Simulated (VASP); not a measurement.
**GaP: potential calculation**

The run: potential calculation of GaP (F-43m, 2 atoms in the cell). Method and program: Kohn-Sham DFT of a periodic cell, PBEsol, VASP PAW PBE potentials, recommended, no spin polarisation (VASP 6.6.1).

The structure was built on a prototype by a generator; it need not be a known phase.

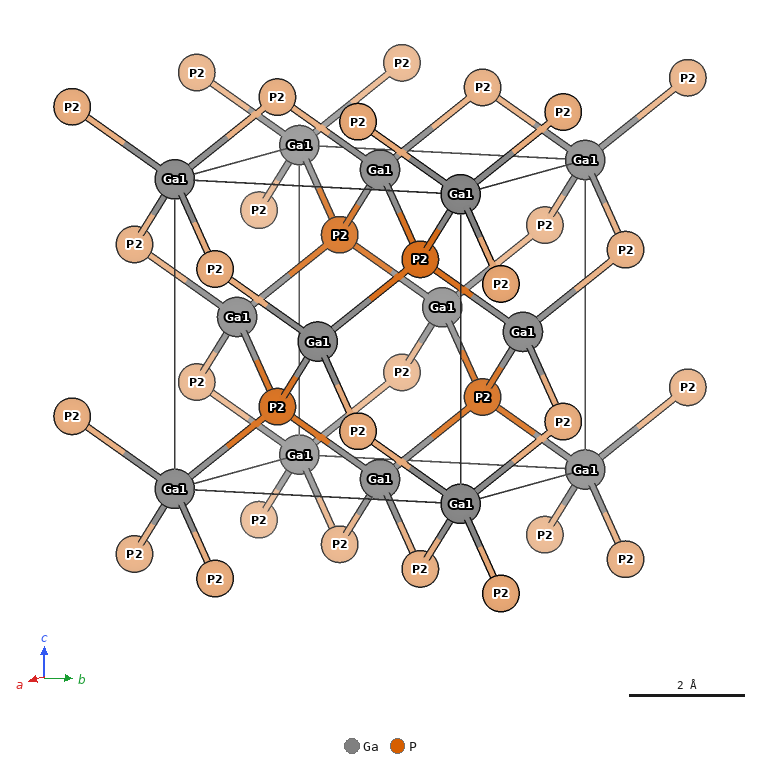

The structure (ball-and-stick view of the cell 4 times as large as that of the calculation, set on its symmetry axes, seen slightly off an axis; neighbours outside the cell are drawn fainter; atoms are numbered from 1 in the order of the input). Near neighbours in the crystal (not all of them lie inside the picture): Ga has 4 P at 2.35 Å; P has 4 Ga at 2.35 Å.

### INCAR
```
ALGO = Fast
EDIFF = 1E-6
ENCUT = 520
GGA = PS
ISIF = 2
ISMEAR = 0
LASPH = True
LCHARG = True
LREAL = False
LVHAR = True
LWAVE = False
NELM = 60
PREC = Accurate
SIGMA = 0.02
```

### KPOINTS
```
k-points
0
Gamma
  10 10 10
```

### POSCAR
```
GaP                                     
1.0
   -0.0000000000      2.7185276062      2.7185276062
    2.7185276062     -0.0000000000      2.7185276062
    2.7185276062      2.7185276062     -0.0000000000
  Ga              P             
     1     1
Direct
     0.0000000000000000    0.0000000000000000    0.0000000000000000
     0.2500000000000000    0.2500000000000000    0.2500000000000000
```

Hardware: 1 thread of Intel Xeon (Granite Rapids), 64 GiB of memory available, shared host.

Launched with:
```bash
cat potpaw_PBE.64/Ga_d/POTCAR potpaw_PBE.64/P/POTCAR > POTCAR
mpirun -np 1 vasp_std > vasp.out
```

### OSZICAR
```
N       E                     dE             d eps       ncg     rms          rms(c)
DAV:   1     0.810240727728E+02    0.81024E+02   -0.93402E+03  1238   0.199E+03
DAV:   2    -0.370980081952E+01   -0.84734E+02   -0.81763E+02  1332   0.345E+02
DAV:   3    -0.100914496123E+02   -0.63816E+01   -0.63559E+01  1507   0.775E+01
DAV:   4    -0.102077865733E+02   -0.11634E+00   -0.11626E+00  1468   0.113E+01
DAV:   5    -0.102102486181E+02   -0.24620E-02   -0.24619E-02  1528   0.143E+00    0.416E+00
RMM:   6    -0.996319487711E+01    0.24705E+00   -0.34901E-01  1716   0.611E+00    0.254E+00
RMM:   7    -0.992584334313E+01    0.37352E-01   -0.15881E-01  1679   0.228E+00    0.104E+00
RMM:   8    -0.992295759835E+01    0.28857E-02   -0.20386E-02  1741   0.163E+00    0.192E-01
RMM:   9    -0.992318935188E+01   -0.23175E-03   -0.40542E-03  1861   0.710E-01    0.628E-02
RMM:  10    -0.992331764867E+01   -0.12830E-03   -0.73548E-04  1989   0.298E-01    0.270E-02
RMM:  11    -0.992330470621E+01    0.12942E-04   -0.17982E-04  1892   0.131E-01    0.179E-02
RMM:  12    -0.992330836427E+01   -0.36581E-05   -0.37695E-05  1943   0.606E-02    0.275E-02
RMM:  13    -0.992330866675E+01   -0.30247E-06   -0.96717E-06  1671   0.369E-02
   1 F= -.99233087E+01 E0= -.99233087E+01  d E =-.683476E-30
```

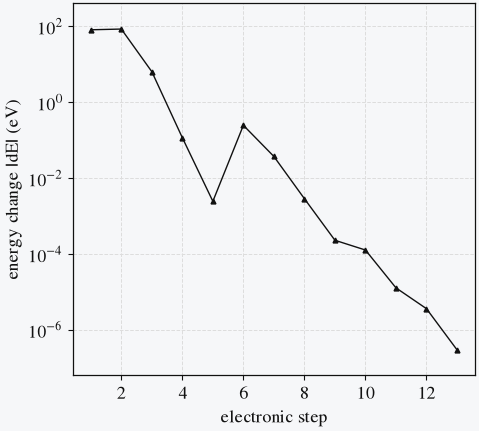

Convergence of the self-consistent field: energy change |dE| against the electronic step. It takes 13 electronic steps. The density is held fixed in the first few steps, and dE rises again when its update begins.

### Parts of OUTCAR
```
EDIFF = 1E-6
   ENCUT = 520
   GGA = PS
   ISIF = 2
   ISMEAR = 0
   LASPH = True
   LREAL = False
   NELM = 60
   PREC = Accurate

 ion  position               nearest neighbor table
   1  0.000  0.000  0.000-   2 2.35   2 2.35   2 2.35   2 2.35
   2  0.250  0.250  0.250-   1 2.35   1 2.35   1 2.35   1 2.35

  LATTYP: Found a face centered cubic cell.
 ALAT       =     5.4370552124

  Lattice vectors:

 A1 = (   0.0000000000,   2.7185276062,   2.7185276062)
 A2 = (   2.7185276062,   0.0000000000,   2.7185276062)
 A3 = (   2.7185276062,   2.7185276062,   0.0000000000)

Analysis of symmetry for initial positions (statically):
=====================================================================
 Subroutine PRICEL returns:
 Original cell was already a primitive cell.

 Routine SETGRP: Setting up the symmetry group for a
 face centered cubic supercell.

 Subroutine GETGRP returns: Found 24 space group operations
 (whereof 24 operations were pure point group operations)
 out of a pool of 48 trial point group operations.

The static configuration has the point symmetry T_d .

Analysis of symmetry for dynamics (positions and initial velocities):
=====================================================================
 Subroutine PRICEL returns:
 Original cell was already a primitive cell.

 Routine SETGRP: Setting up the symmetry group for a
 face centered cubic supercell.

 Subroutine GETGRP returns: Found 24 space group operations
 (whereof 24 operations were pure point group operations)
 out of a pool of 48 trial point group operations.

The dynamic configuration has the point symmetry T_d .

 Subroutine INISYM returns: Found 24 space group operations
 (whereof 24 operations are pure point group operations),
 and found     1 'primitive' translations

----------------------------------------------------------------------------------------

                                     Primitive cell

  volume of cell :      40.1820

  direct lattice vectors                    reciprocal lattice vectors
     0.000000000  2.718527606  2.718527606    -0.183923091  0.183923091  0.183923091
     2.718527606  0.000000000  2.718527606     0.183923091 -0.183923091  0.183923091
     2.718527606  2.718527606  0.000000000     0.183923091  0.183923091 -0.183923091

  length of vectors
     3.844578610  3.844578610  3.844578610     0.318564138  0.318564138  0.318564138

  position of ions in fractional coordinates (direct lattice)
     0.000000000  0.000000000  0.000000000
     0.250000000  0.250000000  0.250000000

  ion indices of the primitive-cell ions
   primitive index   ion index
                 1           1
                 2           2

----------------------------------------------------------------------------------------

 KPOINTS: k-points

Automatic generation of k-mesh.
 Grid dimensions read from file:
 generate k-points for:   10   10   10

 Generating k-lattice:

  Cartesian coordinates                     Fractional coordinates (reciprocal lattice)
    -0.018392309  0.018392309  0.018392309     0.100000000  0.000000000  0.000000000
     0.018392309 -0.018392309  0.018392309     0.000000000  0.100000000  0.000000000
     0.018392309  0.018392309 -0.018392309     0.000000000  0.000000000  0.100000000

  Length of vectors
     0.031856414  0.031856414  0.031856414

  Shift w.r.t. Gamma in fractional coordinates (k-lattice)
     0.000000000  0.000000000  0.000000000

 Subroutine IBZKPT returns following result:
 ===========================================

 Found     47 irreducible k-points:

 Following reciprocal coordinates:
            Coordinates               Weight
  0.000000  0.000000  0.000000      1.000000
  0.100000  0.000000  0.000000      8.000000
  0.200000  0.000000  0.000000      8.000000
  0.300000  0.000000  0.000000      8.000000
  0.400000  0.000000  0.000000      8.000000
  0.500000  0.000000  0.000000      4.000000
  0.100000  0.100000  0.000000      6.000000
  0.200000  0.100000  0.000000     24.000000
  0.300000  0.100000  0.000000     24.000000
  0.400000  0.100000  0.000000     24.000000
  0.500000  0.100000  0.000000     24.000000
 -0.400000  0.100000  0.000000     24.000000
 -0.300000  0.100000  0.000000     24.000000
 -0.200000  0.100000  0.000000     24.000000
 -0.100000  0.100000  0.000000     12.000000
  0.200000  0.200000  0.000000      6.000000
  0.300000  0.200000  0.000000     24.000000
  0.400000  0.200000  0.000000     24.000000
  0.500000  0.200000  0.000000     24.000000
 -0.400000  0.200000  0.000000     24.000000
 -0.300000  0.200000  0.000000     24.000000
 -0.200000  0.200000  0.000000     12.000000
  0.300000  0.300000  0.000000      6.000000
  0.400000  0.300000  0.000000     24.000000
 [... further k-points ...]
   k-points           NKPTS =     47   k-points in BZ     NKDIM =     47   number of bands    NBANDS=     13
   number of dos      NEDOS =    301   number of ions     NIONS =      2
   total plane-waves  NPLWV =  27000
   dimension x,y,z NGX =    30 NGY =   30 NGZ =   30
   dimension x,y,z NGXF=    60 NGYF=   60 NGZF=   60
   ions per type =               1   1
   NGX,Y,Z   is equivalent  to a cutoff of  12.97, 12.97, 12.97 a.u.
   NGXF,Y,Z  is equivalent  to a cutoff of  25.94, 25.94, 25.94 a.u.
 SYSTEM =  unknown system
   PREC   = accura    normal or accurate (medium, high low for compatibility)
   ISTART =      0    job   : 0-new  1-cont  2-samecut
   ICHARG =      2    charge: 1-file 2-atom 10-const
   ISPIN  =      1    spin polarized calculation?
   LNONCOLLINEAR =      F non collinear calculations
   LSORBIT =      F    spin-orbit coupling
   LASPH  =      T    aspherical Exc in radial PAW
   ENCUT  =  520.0 eV  38.22 Ry    6.18 a.u.   7.15  7.15  7.15*2*pi/ulx,y,z
   NELM   =     60;   NELMIN=  2; NELMDL= -5     # of ELM steps
   EDIFF  = 0.1E-05   stopping-criterion for ELM
   LREAL  =      F    real-space projection
   EDIFFG = 0.1E-04   stopping-criterion for IOM
   NSW    =      0    number of steps for IOM
   IBRION =     -1    ionic relax: 0-MD 1-quasi-New 2-CG
   NFREE  =      0    steps in history (QN), initial steepest desc. (CG)
   ISIF   =      2    stress and relaxation
   ISYM   =      2    0-nonsym 1-usesym 2-fastsym
   POTIM  = 0.5000    time-step for ionic-motion
   TEBEG  =    0.0;   TEEND  =   0.0 temperature during run
   PSTRESS=    0.0 pullay stress
   NELECT =      18.0000    total number of electrons
   NUPDOWN=      -1.0000    fix difference up-down
   EMIN   =  10.00;   EMAX   =-10.00  energy-range for DOS
   EFERMI =   0.00;   METHOD = LEGACY
   ISMEAR =     0;   SIGMA  =   0.02  broadening in eV -4-tet -1-fermi 0-gaus
   EFERMI_NEDOS =   21; number of points for ismear=-14 and -15
   IALGO  =     68    algorithm
   IMIX   =      4    mixing-type and parameters
     AMIX     =   0.40;   BMIX     =  1.00
     AMIX_MAG =   1.60;   BMIX_MAG =  1.00
  volume/ion in A,a.u.               =      20.09       135.58
  Fermi-wavevector in a.u.,A,eV,Ry     =   1.252627  2.367123 21.348568  1.569075
  Thomas-Fermi vector in A             =   2.386519
   LORBIT       =      0    0 simple, 1 ext, 2 COOP (PROOUT), +10 PAW based schemes
   GGA     = PS    functional components
   LHFCALC =     F    Hartree Fock is set to
   AEXX    =    0.0000 exact exchange contribution
   IVDW    =     0    specifies the selected vdW correction
   LEPSILON=     F    determine dielectric tensor
   LRPA    =     F    only Hartree local field effects (RPA)
 non-spin polarized calculation
 RMM-DIIS sequential band-by-band and
 Gauss-broadening in eV      SIGMA  =   0.02
  energy-cutoff  :      520.00
  volume of cell :       40.18
 maximum number of plane-waves:      1106
 NGX is ok and might be reduce to    30
   NGX = 15   NGY = 15   NGZ = 15

 number of electron      17.9999987 magnetization

 Free energy of the ion-electron system (eV)
  ---------------------------------------------------
  ext. energy  EPLUGINS =         0.00000000
  ---------------------------------------------------
  free energy    TOTEN  =        -9.92330867 eV

  energy without entropy =       -9.92330867  energy(sigma->0) =       -9.92330867

 E-fermi :   4.7972     XC(G=0): -10.0553     alpha+bet :-10.9534

 val. band max:        4.6433402612   @ k =   0.0000   0.0000   0.0000
 cond. band min:       6.1133880619   @ k =   0.4000   0.4000   0.0000
 fundamental gap:      1.4700478007
 Fermi energy:         4.7971768967

 k-point     1 :       0.0000    0.0000    0.0000
  band No.  band energies     occupation
      1      -9.9094      2.00000
      2      -9.9094      2.00000
      3      -9.9094      2.00000
      4      -9.8064      2.00000
      5      -9.8064      2.00000
      6      -7.9367      2.00000
      7       4.6433      2.00000
      8       4.6433      2.00000
      9       4.6433      2.00000
     10       6.4549      0.00000
     11       8.4689      0.00000
     12       8.4689      0.00000
     13       8.4689      0.00000

 k-point     2 :       0.1000    0.0000    0.0000
  band No.  band energies     occupation
      1      -9.9190      2.00000
      2      -9.9062      2.00000
      3      -9.9062      2.00000
      4      -9.8065      2.00000
      5      -9.8065      2.00000
      6      -7.8044      2.00000
      7       3.4392      2.00000
      8       4.4844      2.00000
      9       4.4844      2.00000
     10       7.0211      0.00000
     11       8.7112      0.00000
     12       8.7112      0.00000
     13       8.7966      0.00000

 k-point     3 :       0.2000    0.0000    0.0000
  band No.  band energies     occupation
      1      -9.9421      2.00000
      2      -9.8985      2.00000
      3      -9.8985      2.00000
      4      -9.8060      2.00000
      5      -9.8060      2.00000
      6      -7.4208      2.00000
      7       1.6074      2.00000
      8       4.1417      2.00000
      9       4.1417      2.00000
     10       6.9196      0.00000
     11       9.1762      0.00000
     12       9.1762      0.00000
     13      10.1372      0.00000

 k-point     4 :       0.3000    0.0000    0.0000
  band No.  band energies     occupation
      1      -9.9680      2.00000
      2      -9.8904      2.00000
      3      -9.8904      2.00000
      4      -9.8038      2.00000
      5      -9.8038      2.00000
      6      -6.8325      2.00000
      7      -0.1251      2.00000
      8       3.8075      2.00000
      9       3.8075      2.00000
     10       6.5777      0.00000
     11       9.3989      0.00000
     12       9.3989      0.00000
     13      11.7193      0.00000

 k-point     5 :       0.4000    0.0000    0.0000
  band No.  band energies     occupation
      1      -9.9874      2.00000
      2      -9.8854      2.00000
      3      -9.8854      2.00000
      4      -9.8005      2.00000
      5      -9.8005      2.00000
      6      -6.1715      2.00000
      7      -1.5025      2.00000
      8       3.5817      2.00000
      9       3.5817      2.00000
     10       6.3353      0.00000
     11       9.3469      0.00000
     12       9.3469      0.00000
     13      12.6601      0.00000

 [... the levels of 18 k-points are left out ...]

 k-point    24 :       0.4000    0.3000    0.0000
  band No.  band energies     occupation
      1     -10.0088      2.00000
      2      -9.8601      2.00000
      3      -9.8578      2.00000
      4      -9.8324      2.00000
      5      -9.7894      2.00000
      6      -5.9214      2.00000
      7      -0.7935      2.00000
      8       1.9878      2.00000
      9       2.3478      2.00000
     10       6.5639      0.00000
     11       7.6644      0.00000
     12      12.2223      0.00000
     13      12.7180      0.00000

 [... further k-points ...]

------------------------ aborting loop because EDIFF is reached ----------------------------------------

  FORCE on cell =-STRESS in cart. coord.  units (eV):
  Direction    XX          YY          ZZ          XY          YZ          ZX
  --------------------------------------------------------------------------------------
  -------------------------------------------------------------------------------------
  Total        0.0087346      0.0087346      0.0087346      0.0000000      0.0000000     -0.0000000
  in kB        0.3482745      0.3482745      0.3482745      0.0000000      0.0000000     -0.0000000
  external PRESSURE =       0.3482745 kB  Pullay stress =       0.0000000 kB

 VOLUME and BASIS-vectors are now :
 -----------------------------------------------------------------------------
  energy-cutoff  :      520.00
  volume of cell :       40.18
      direct lattice vectors                 reciprocal lattice vectors
     0.000000000  2.718527606  2.718527606    -0.183923091  0.183923091  0.183923091
     2.718527606  0.000000000  2.718527606     0.183923091 -0.183923091  0.183923091
     2.718527606  2.718527606  0.000000000     0.183923091  0.183923091 -0.183923091

 POSITION                                       TOTAL-FORCE (eV/Angst)
 -----------------------------------------------------------------------------------
      0.00000      0.00000      0.00000         0.000000      0.000000      0.000000
      1.35926      1.35926      1.35926        -0.000000     -0.000000     -0.000000
 -----------------------------------------------------------------------------------
    total drift:                                0.000000      0.000000      0.000000

  FREE ENERGIE OF THE ION-ELECTRON SYSTEM (eV)
  ---------------------------------------------------
  free  energy   TOTEN  =        -9.9233086667 eV

  energy  without entropy=       -9.9233086667  energy(sigma->0) =       -9.92330867
```

### CONTCAR
```
GaP
   1.00000000000000
     0.0000000000000000    2.7185276061999999    2.7185276061999999
     2.7185276061999999    0.0000000000000000    2.7185276061999999
     2.7185276061999999    2.7185276061999999    0.0000000000000000
  Ga              P
     1     1
Direct
     0.0000000000000000    0.0000000000000000    0.0000000000000000
     0.2500000000000000    0.2500000000000000    0.2500000000000000

  0.00000000E+00  0.00000000E+00  0.00000000E+00
  0.00000000E+00  0.00000000E+00  0.00000000E+00
```

### Results in brief

| quantity | value |
| --- | --- |
| outcome | converged |
| space group (tolerance 0.01 Å) | F-43m (216) |
| electrons treated | 18 |
| free energy | −9.9233 eV |
| Fermi energy of the self-consistent step | 4.797 eV |
| gap on the k-point mesh | 1.47 eV |
| pressure | 0.03 GPa |
| largest force (length of the vector) | under 0.001 eV/Å |
| wall time | 15 s |
| peak memory | 0.17 GiB |
